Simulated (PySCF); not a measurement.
C$_{5}$H$_{12}$B$_{2}$O$_{2}$ (SMILES COBCBC1COC1)

```xyz
21

C     2.6394    1.1521    0.1754
O     2.5139   -0.1970    0.5475
B     1.7464   -1.1413    0.0296
C     0.7341   -0.9856   -1.2119
B    -0.7232   -1.2521   -0.7266
C    -1.6990   -0.0577   -0.3864
C    -1.1750    1.1699    0.3848
O    -2.1420    0.9827    1.4184
C    -2.6733   -0.1909    0.8004
H     2.3522    1.7759    1.0255
H     2.0191    1.4111   -0.6859
H     3.6879    1.3456   -0.0631
H     1.8724   -2.1852    0.5524
H     0.8516   -0.0118   -1.6869
H     1.0420   -1.7515   -1.9243
H    -1.1182   -2.3490   -0.6026
H    -2.2282    0.2432   -1.2959
H    -1.2884    2.1431   -0.1040
H    -0.1577    1.0723    0.7747
H    -3.7376   -0.0814    0.5715
H    -2.5253   -1.0753    1.4277
```

Geometry: GFN2-xTB.

Method: PySCF, PBE0/pcSseg-1, SCF density, gas phase, non-relativistic.

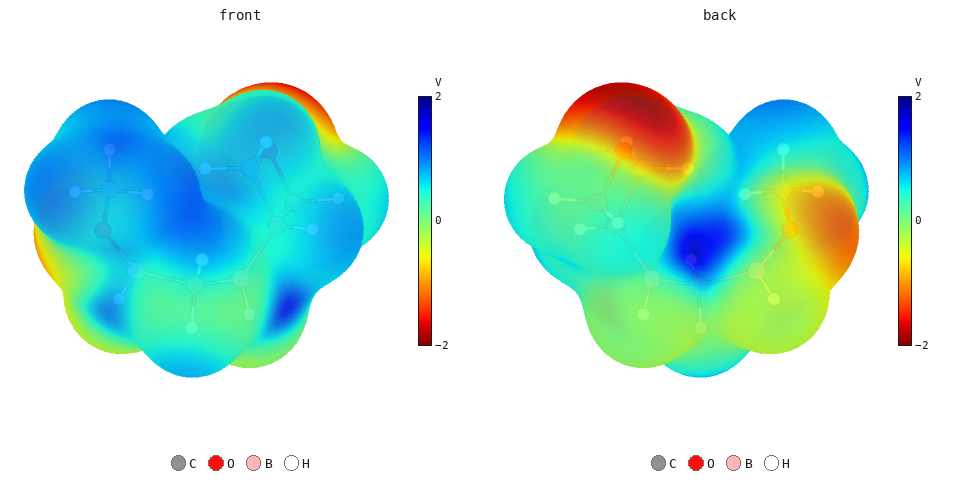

Figure 1. The electrostatic potential painted on the density surface at 0.002 e/bohr³, seen from the front and from behind; the colour scale runs from red (negative) to blue (positive).

Q: Describe the electrostatic potential map.

A: The most negative region (about −1.8 V) lies over O8, the most positive (about +1.5 V) over B3 and B5. O8 is a likely acceptor of a hydrogen bond.

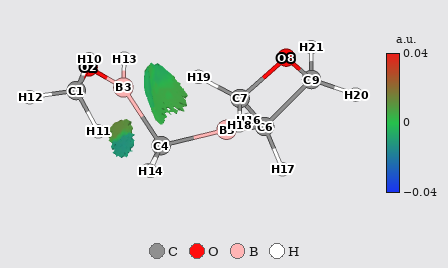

Figure 2. Non-covalent interaction (NCI) plot: the surface where the reduced density gradient is 0.5, for densities under 0.05 a.u., coloured by sign(λ₂)ρ; seen from one side.

Q: Identify the weak interactions.

A:
- Between H11 and C1 on one side and H14 and C4 on the other: a weak contact, attractive (blue-green) on one side and crowded (olive to red) on the other
- Between H19 on one side and C1 and H11 on the other: a weak contact (green)

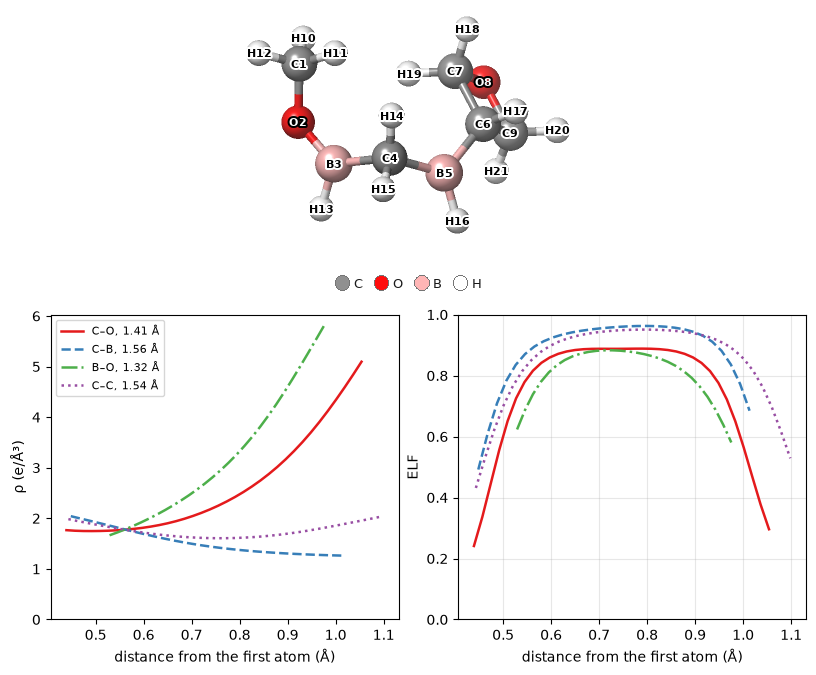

Figure 3. Total electron density and electron localisation function along straight lines between neighbouring atoms. The curves leave out the atomic cores. The structure is drawn too.

Q: What kind of bonding do the profiles show?

A: C–O (1.41 Å): ρ is about 2 e/Å³ halfway, with its minimum of 1.7 e/Å³ about 0.5 Å from C; the ELF peaks at about 0.90 between the atoms; a polar covalent bond.
C–B (1.56 Å): the density is about 1.4 e/Å³ at the midpoint; the ELF peaks at about 0.95 between the atoms, as expected for localised, covalent bonding.
B–O (1.32 Å): ρ at the midpoint is about 2.3 e/Å³; the ELF peaks at about 0.90 between the atoms (a short, strongly polar bond).
C–C (1.54 Å): the density is about 1.6 e/Å³ at the midpoint; the ELF peaks at about 0.95 between the atoms; localised, covalent bonding.

Cost: the PBE0/pcSseg-1 NMR shielding run behind this (21 atoms in its input) took 41 s on one thread of Arm Neoverse V2, with a peak memory of 1 GiB. The host was shared with other jobs, which can slow a run.
